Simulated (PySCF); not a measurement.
Run report: BH₂O, single-point calculation

System: BH₂O, multiplicity 2.
Method: PBE/def2-TZVPPD, UKS (PySCF 2.14.0).

A bond length was changed on purpose from its optimised value.

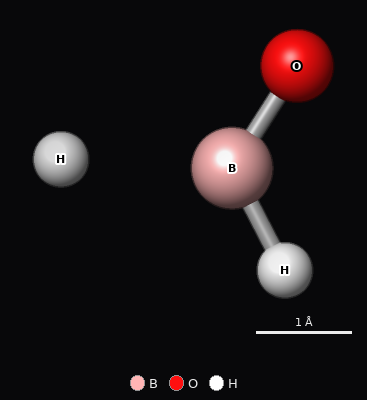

*The structure as given in the input (ball-and-stick view, seen on its broad side). Sticks are drawn by distance; a stretched bond gets none, so the picture shows separate pieces.*

Bond lengths as drawn: B–H 1.21 Å and B–O 1.28 Å.

## Input (job.py)
```python
from pyscf import gto, dft

system = gto.M(
    atom='''
B        0.524656       0.278404      -0.098451
O        1.551056      -0.052096       0.593549
H       -1.052600      -0.587700       0.151600
H        0.609656       1.167204      -0.916951
''',
    basis='def2-tzvppd',
    verbose=3,
    spin=1,
    max_memory=1860,
)

calc0 = dft.UKS(system, xc='pbe')
calc0.grids.level = 5
calc0.conv_tol = 1e-10
calc0.kernel()
if not calc0.converged:
    calc0 = calc0.newton().run(calc0.mo_coeff, calc0.mo_occ)

energy = calc0.e_tot
print('Final energy', energy)
```

Hardware: 1 thread of Arm Neoverse V2, 24 GiB of memory available, shared host.

Command:
```bash
OMP_NUM_THREADS=1 python job.py
```

## What the program printed
```
WARN: HOMO -0.263439605900775 >= LUMO -0.263439605900775

converged SCF energy = -101.11623859627  <S^2> = 0.76856167  2S+1 = 2.0184763
Final energy -101.11623859627045
```

## Summary

| quantity | value |
| --- | --- |
| outcome | converged |
| total energy | −101.116239 hartree |
| basis functions | 111 |
| ⟨S²⟩ | 0.769 |
| dipole moment | 2.07 D |
| wall time | 19 s |
| peak memory | 0.57 GiB |
